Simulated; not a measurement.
# The atoms of K₈Ca₂Mg₂Fe₂Si₁₀O₃₁ glass

A K₈Ca₂Mg₂Fe₂Si₁₀O₃₁ glass at 2.80 g/cm³. 110 atoms were melted at 4000 K with the pair potential of Pedone and co-workers (2006) and cooled to 300 K at 25 K/ps. After that the atoms were relaxed with PBE in the fixed cell. At this density PBE finds a pressure of 1.8 GPa: the cell would rather grow. The frame is the periodic cell; solids at its faces reach over the edge.

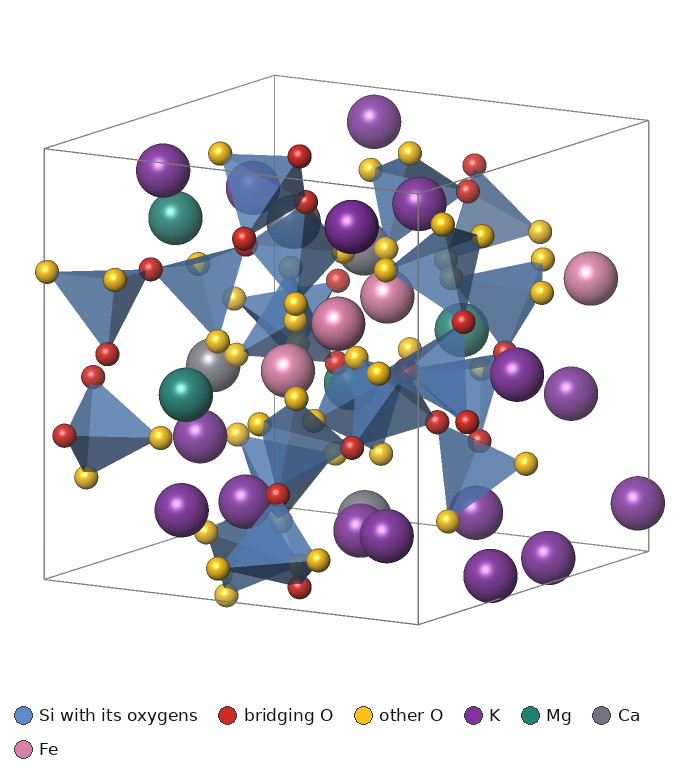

Each solid has a Si atom inside and that atom's oxygens at its corners. 19 of the 62 oxygens (red) bridge: they belong to two or more such atoms. The other 43 (yellow) don't. Neighbouring polyhedra share one corner each, never an edge.

Unless a measurement is named, the values are calculated.

Run time: 17 min on 4 threads of Arm Neoverse V2, shared host (relaxation of atoms, PBE, spin-polarised, K8Ca2Mg2Fe2Si10O31, 110 atoms, k-mesh 1×1×1, cutoff 420 eV).
